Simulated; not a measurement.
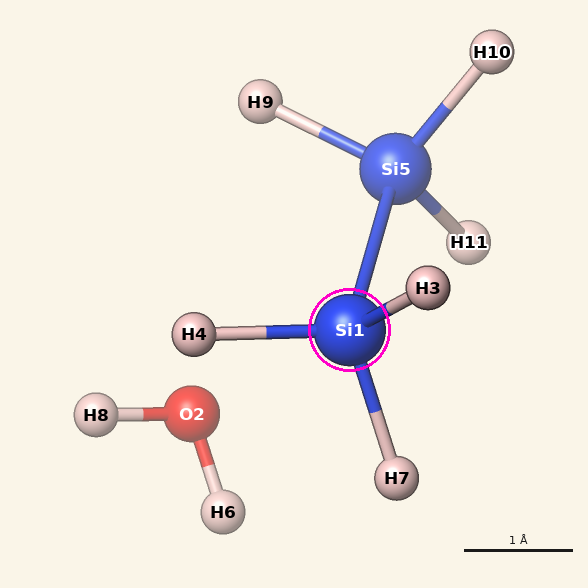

Orthographic view. Atoms fade into the background with distance from the viewer. The geometry was computed by an optimisation with PBE0-D4/def2-TZVP.

Which atoms are bonded to the circled atom?

The circled atom is Si1; it is bonded to H3, H4, Si5, H7.

Of Si1 and Si5, which is nearer the viewer?

Si1; the bond to Si5 points away from the viewer, so it looks shorter than its 2.34 Å.

Which atom is nearest the viewer?

H3, 2.6 Å in front of the mean position.

The PBE0-D4/def2-TZVP run behind this (11 atoms in its input) took 2.9 min on 4 threads of Arm Neoverse V1. The host was shared with other jobs. The program was a development build.
